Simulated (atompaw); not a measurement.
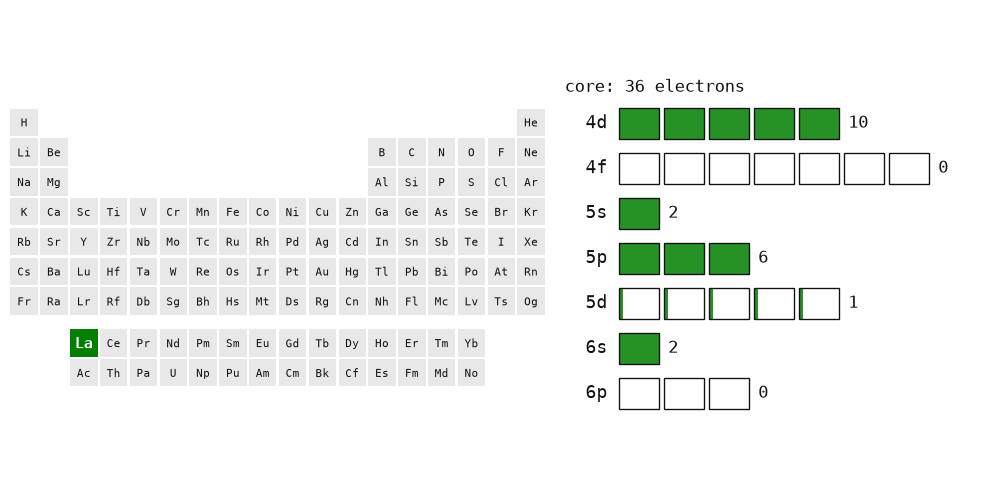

Figure 1. Left, the place of lanthanum in the periodic table; right, the valence shells of the reference configuration: a box for each of the 2l + 1 orbitals, shaded by the share of the shell that is filled, with the electron count at the right.

# Run report: La, pseudopotential generation

System: lanthanum (La, Z = 57), core [Kr], reference valence 4d10 4f0 5s2 5p6 5d1 6s2 6p0, valence charge 21.
Method: PAW (atompaw) potential, PBEsol, scalar-relativistic, made with atompaw 4.2.0.5.

Outcome:

```
 quantity                      value
  outcome        ended with an error
 hardware  1 CPU thread, shared host
wall time                       15 s
```

Diagnosis:

The generator stopped with the message “atompaw: The overlap operator has at least one negative eigenvalue!”. In words: the overlap operator built from these waves and projectors is not positive definite.

Input file:
```
La 57
GGA-PBESOL scalarrelativistic loggrid 2001 logderivrange -10 5 376
6 6 5 4 0 0
6 1 0
5 2 1
4 3 0
0 0 0
c
c
c
c
v
v
c
c
c
v
v
c
v
v
v
3
2.90 2.80 2.50 1.65
n
n
n
y
0.05
n
custom rrkj gramschmidtortho gaussian
4 0 troulliermartins
1.90
2.55
2.55
2.90
0.90
1.40
1.85
1.85
```

The lines that ask for output files, and the closing END, are left off the end of the input.

Run as:
```bash
atompaw < La.input > La.log
```

The program's output:
```
 Completed calculations for La (AE)

 Exchange-correlation type: GGA, Perdew-Burke-Ernzerhof modified (PBEsol)

 Radial integration grid is logarithmic
 r0 =   1.1779470E-04 h =   6.7142977E-03   n =      2001 rmax =   8.0000000E+01

 Scalar relativistic calculation

 AEatom converged in  34 iterations
   nz     =  57.00
   delta  =       5.168336378255E-14

 All Electron Orbital energies:
  n  l      occupancy      energy
  1  0      2.0000000E+00 -2.8469425E+03
  2  0      2.0000000E+00 -4.5322780E+02
  3  0      2.0000000E+00 -9.6924625E+01
  4  0      2.0000000E+00 -1.9559453E+01
  5  0      2.0000000E+00 -2.8626323E+00
  6  0      2.0000000E+00 -2.7232858E-01
  2  1      6.0000000E+00 -4.0626212E+02
  3  1      6.0000000E+00 -8.1929634E+01
  4  1      6.0000000E+00 -1.4682352E+01
  5  1      6.0000000E+00 -1.6463202E+00
  6  1      0.0000000E+00 -9.8381899E-02
  3  2      1.0000000E+01 -6.0374086E+01
  4  2      1.0000000E+01 -7.6269631E+00
  5  2      1.0000000E+00 -2.2804356E-01
  4  3      0.0000000E+00 -3.2255062E-01

 Total energy
   Total                    :   -16980.00899621036297

 ---
 Completed calculations for La (SC)

 Exchange-correlation type: GGA, Perdew-Burke-Ernzerhof modified (PBEsol)

 Radial integration grid is logarithmic
 r0 =   1.1779470E-04 h =   6.7142977E-03   n =      2001 rmax =   8.0000000E+01

 Scalar relativistic calculation

 SCatom converged in   4 iterations
   nz     =  57.00
   delta  =       7.240090591714E-15

 Valence Electron Orbital energies:
  n  l      occupancy      energy
   5  0      2.0000000E+00 -2.8626323E+00
   6  0      2.0000000E+00 -2.7232858E-01
   5  1      6.0000000E+00 -1.6463202E+00
   6  1      0.0000000E+00 -9.8381898E-02
   4  2      1.0000000E+01 -7.6269631E+00
   5  2      1.0000000E+00 -2.2804356E-01
   4  3      0.0000000E+00 -3.2255062E-01

 Total energy
   Total                    :   -16980.00899618369294
   Valence                  :     -728.46487682759778

 PAW parameters:
       lmax =            3
         rc =    2.9011999821506667
        irc =         1507
   rc_shape =    2.8054152398235082
    rc_vloc =    2.5027832826301206
    rc_core =    1.6505237580019356
   Vloc: Norm-conserving Troullier-Martins with l= 4;e=   0.0000E+00
   Projector type: RRKJ pseudization + Gram-Schmidt ortho.
   Gaussian compensation charge shape with gausstol =   1.0000E-04

 Number of basis functions     8
 No.   n  nodes  l      Energy         Cp coeff         Occ
  1    5    4    0   -0.2862632E+01  0.1000000E+01  0.2000000E+01
  2    6    5    0   -0.2723286E+00 -0.4131299E-02  0.2000000E+01
  3    5    3    1   -0.1646320E+01  0.1000000E+01  0.6000000E+01
  4    6    4    1   -0.9838190E-01 -0.2033484E+00  0.0000000E+00
  5    4    1    2   -0.7626963E+01  0.1000000E+01  0.1000000E+02
  6    5    2    2   -0.2280436E+00  0.1064822E+01  0.1000000E+01
  7    4    0    3   -0.3225506E+00  0.1000000E+01  0.0000000E+00
  8  999    1    3    0.5000000E-01  0.4549653E-02  0.0000000E+00

 Eigenvalues of overlap operator (in the basis of projectors):
    1       -1.27453641E-01
    2       -6.58014276E-03
    3        6.16349265E-01
    4        3.62336060E+00
    5        3.83753472E+00
    6        6.56060681E+01
    7        1.40507724E+02
    8        5.89980637E+02

The overlap operator has at least one negative eigenvalue!
It might be not positive definite...
Program is stopping.
This probably means that your projectors are too similar
or that your PAW basis is incomplete.
Advice: try to change your input parameters (f.i. : reference energies).
```

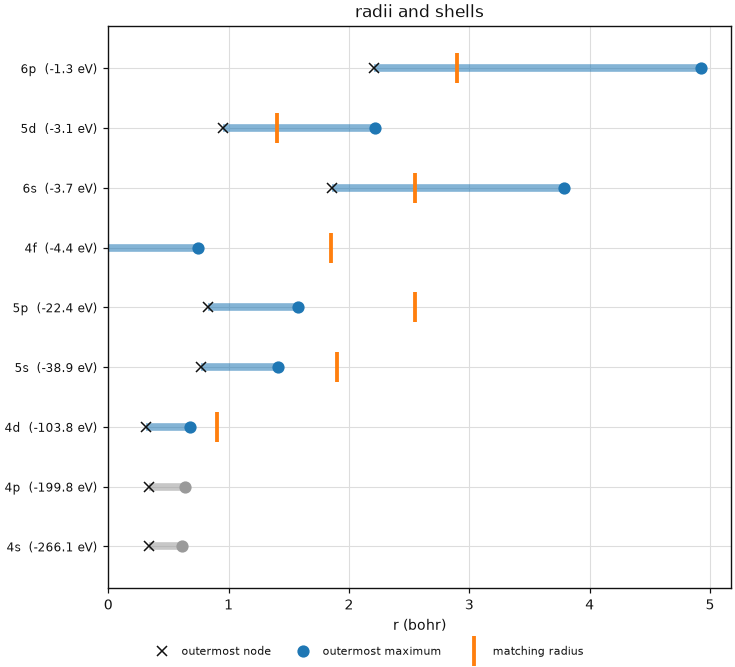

Figure 2. Outer shells of the all-electron reference atom: each bar runs from the outermost node (or the nucleus) to the outermost maximum of u(r); the tick is the radius chosen for the pseudo-wave. Shells without a tick have no pseudo-wave of their own. Levels, nodes and maxima are from ld1.x, scalar-relativistic.

- Radii against the shells: 4d: 0.90 bohr, outside the maximum; 5s: 1.90 bohr, outside the maximum; 5p: 2.55 bohr, outside the maximum; 4f: 1.85 bohr, outside the maximum; 6s: 2.55 bohr, between node and maximum; 5d: 1.40 bohr, between node and maximum; 6p: 2.90 bohr, between node and maximum.
